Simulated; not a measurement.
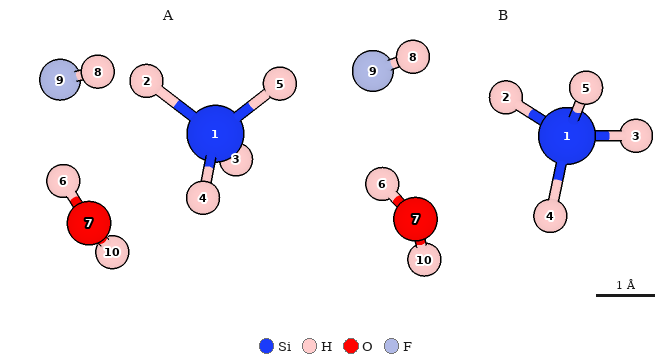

Two geometries of SiH7OF, drawn at one scale. One is the start of a relaxation, the other its converged end. Style: ball-and-stick. Shown at a tilt.

The calculation used RKS PBE-D4/def2-SVP. Set-up: no spin polarisation; force threshold 0.03 eV/Å; at most 50 steps.

### Which one is relaxed?

Structure A is the relaxed one. The run was meant to prepare an end point of a later path (reaction) calculation, from a guessed geometry; whether the relaxed structure still is that end point isn't judged here. The largest move after the best rigid fit is that of H3, 1.27 Å. Largest moves by element: H 1.27 Å, F 0.43 Å, O 0.31 Å, Si 0.31 Å. Among the contacts that change: Si1–H2 1.451 → 1.516 Å, H8–F9 0.918 → 0.951 Å, H6–O7 0.974 → 0.983 Å, Si1–H3 1.508 → 1.499 Å. Bond angles that change, for instance: H2–Si1–H4 115.8° → 110.5°, H3–Si1–H4 109.5° → 114.2°, H2–Si1–H3 106.7° → 110.9°. The energy falls by 31.7 kJ/mol in 27 accepted moves (32 points after the start). The largest force component goes from 0.96 to 0.016 eV/Å. The line search rejected the trial steps at points 13, 19, 22, 24, 31 of the run, counted from 0. The forces were under the threshold at step 25 (counted from 0), but the run went on from there.

Cost: the PBE-D4/def2-SVP relaxation behind this (10 atoms in its input) took 40 s of wall time on 2 threads of Arm Neoverse V1, with a peak memory of 0.14 GiB. Command: `dft run input.yaml --threads 2 --pin off --max-ram 3072MiB --backend cpu --events-out ev --progress --plain --runs-dir out`. The host was shared, and the program was a development build.
